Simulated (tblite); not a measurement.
# Frequency calculation, with input and output: C$_{3}$H$_{9}$FSi

The run: frequency calculation of C$_{3}$H$_{9}$FSi. Method and program: GFN2-xTB harmonic vibrations, gas phase (tblite 0.8.0).

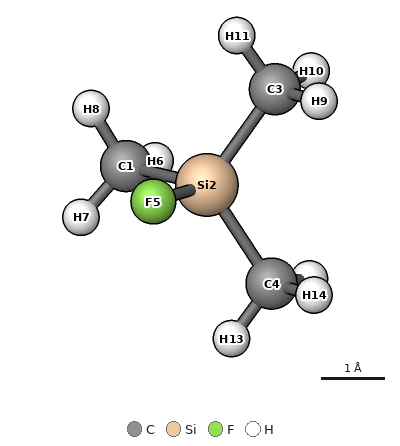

The structure as given in the input (ball-and-stick view, seen at a tilt; atoms are numbered from 1 in the order of the input).

## Input
```
{"job": {"kind": "ir", "xc": "GFN2-xTB", "basis": "xTB"}, "charge": 0, "multiplicity": 1}
C     -0.521058     1.683006    -0.499685
Si     0.074937     0.108073     0.375277
C      1.712663    -0.546495    -0.324493
C     -1.262729    -1.234897     0.462387
F      0.382879     0.539990     1.917589
H     -0.854625     1.481886    -1.512592
H     -1.350938     2.133308     0.037052
H      0.270288     2.424821    -0.555458
H      2.045991    -1.427194     0.216977
H      1.623952    -0.819070    -1.371095
H      2.496773     0.200658    -0.244794
H     -1.544305    -1.587813    -0.524676
H     -2.160585    -0.864250     0.948823
H     -0.914597    -2.092969     1.030356
```

The first line tells a small driver script what to run in tblite; the rest is the geometry in Å.

Machine: 1 CPU thread, shared host.

Run as:
```bash
OMP_NUM_THREADS=1 python <driver script> task.json out
```

## Log
```
mode    cm-1     km/mol
  1      71.9      0.00
  2      86.6      0.03
  3      98.1      0.02
  4     156.3      0.22
  5     157.6      0.26
  6     194.3      1.92
  7     227.2     26.92
  8     227.8     26.95
  9     625.4      6.47
 10     753.1     12.67
 11     753.3     55.78
 12     753.8     13.37
 13     784.6      0.15
 14     798.1      5.76
 15     799.2      4.67
 16     869.6    256.38
 17     870.3    255.83
 18     882.5    308.22
 19    1378.7     24.24
 20    1378.7     24.25
 21    1381.4      8.34
 22    1478.6      0.02
 23    1481.0      0.02
 24    1481.2      0.04
 25    1484.2      0.13
 26    1484.4      0.12
 27    1487.3      3.34
 28    3038.3      7.47
 29    3039.9     12.81
 30    3040.5     24.55
 31    3041.6     23.27
 32    3045.3     32.43
 33    3045.8     25.71
 34    3051.3     12.87
 35    3053.0      7.14
 36    3055.3     63.42
ZPE 296.414  H(298)-E 322.238  G(298)-E 210.597 kJ/mol  S 374.44 J/(mol K)
```

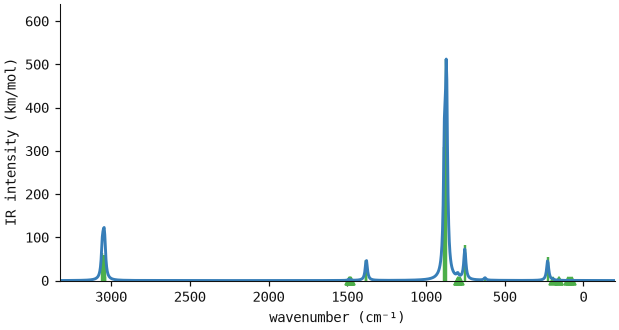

Harmonic infrared spectrum, unscaled: sticks (degenerate modes added up, dark ones marked on the axis) with a Lorentzian envelope of 16 cm⁻¹ full width, scaled to the tallest stick. 36 modes from 72 to 3055 cm⁻¹, none imaginary. The strongest line is at 870 cm⁻¹ (512 km/mol).

## Results in brief

- outcome: converged
- total energy: −476.7239 eV
- zero-point energy: 70.8440 kcal/mol
- peak memory: 0.19 GiB

Cost: the GFN2-xTB harmonic vibrations run behind this (14 atoms in its input) took 0.41 s on one thread of Arm Neoverse V1. The machine was shared, so the time is rough.
